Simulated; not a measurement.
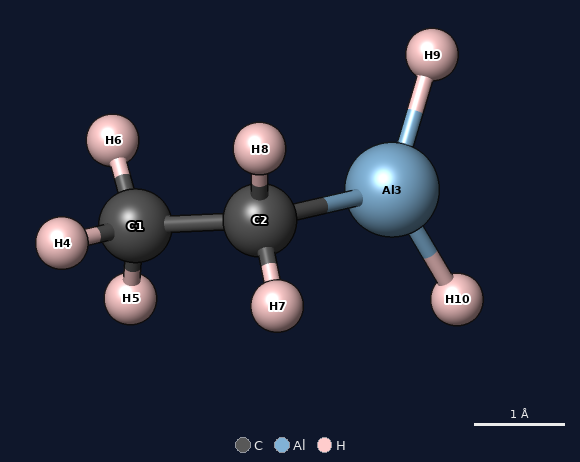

Starting structure of C$_{2}$H$_{7}$Al. A ball-and-stick model, seen at a tilt.

The start comes from PBE-D4/def2-SVP.

These are results of RKS PBE0-D4/def2-TZVP, not measurements.

The input:
```yaml
crystal:
  periodic: [false, false, false]
  atoms:
    - {symbol: C, position_ang: [-1.045584, 0.359236, -0.670271]}
    - {symbol: C, position_ang: [-0.083136, -0.698786, -0.086393]}
    - {symbol: Al, position_ang: [1.415901, 0.111882, 0.920156]}
    - {symbol: H, position_ang: [-1.882656, -0.103706, -1.235027]}
    - {symbol: H, position_ang: [-0.533312, 1.050177, -1.373743]}
    - {symbol: H, position_ang: [-1.507691, 0.988232, 0.120666]}
    - {symbol: H, position_ang: [0.321076, -1.329253, -0.909359]}
    - {symbol: H, position_ang: [-0.647235, -1.389584, 0.578835]}
    - {symbol: H, position_ang: [1.277950, 0.417204, 2.491778]}
    - {symbol: H, position_ang: [2.767688, 0.543397, 0.166158]}
basis:
  gaussian: {orbitals: def2-TZVP}
hamiltonian: {xc: pbe0, dispersion: d4}
relax: {f_tol: 0.005, max_steps: 150}
```

Launched with:
```bash
dft run in.yaml --threads 2 --pin off --events-out ev --progress --plain --max-ram 32768MiB --backend cpu
```

What does the optimiser find from here?

Answer. H9 moves most after the best rigid fit: 1.63 Å. Largest moves by element: H 1.63 Å, C 0.23 Å, Al 0.05 Å. Among the contacts that change: C2–Al3 1.979 → 1.958 Å, C1–C2 1.545 → 1.528 Å, C1–H4 1.111 → 1.094 Å, Al3–H10 1.607 → 1.592 Å. Bond angles that change, for instance: C1–C2–Al3 112.6° → 116.9°, Al3–C2–H7 109.5° → 107.2°, Al3–C2–H8 109.5° → 107.3°. Among other motions, groups turn about C2–Al3 by about 90°. The energy falls by 6.03 kJ/mol in 30 accepted moves (32 points after the start). Largest force component: 0.41 eV/Å at the start, 0.0037 eV/Å at the end. The line search rejected the trial steps at points 6, 9 of the run, counted from 0. The forces were under the threshold at step 4 (counted from 0), but the run went on from there. The run took about 2.2 core-minutes on a shared host.

Final geometry:

```xyz
10

C    -0.9625    0.3374   -0.8467
C    -0.2020   -0.6033    0.0863
Al    1.3931    0.1172    0.9647
H    -1.8377   -0.1426   -1.2951
H    -0.3312    0.6894   -1.6670
H    -1.3166    1.2283   -0.3209
H     0.1065   -1.5101   -0.4529
H    -0.8669   -0.9801    0.8761
H     2.2305   -0.7999    1.9601
H     1.8699    1.6126    0.6982
```

The end point in the same view:

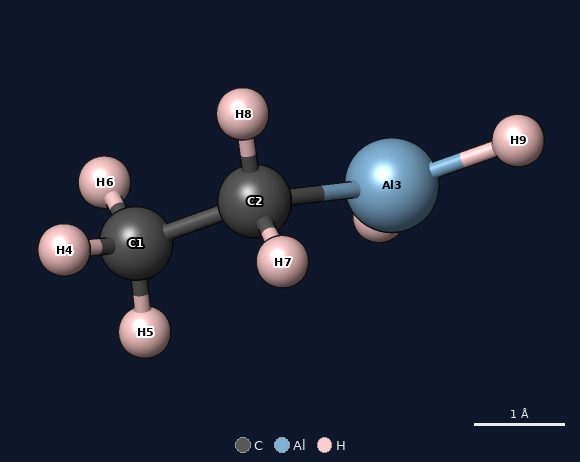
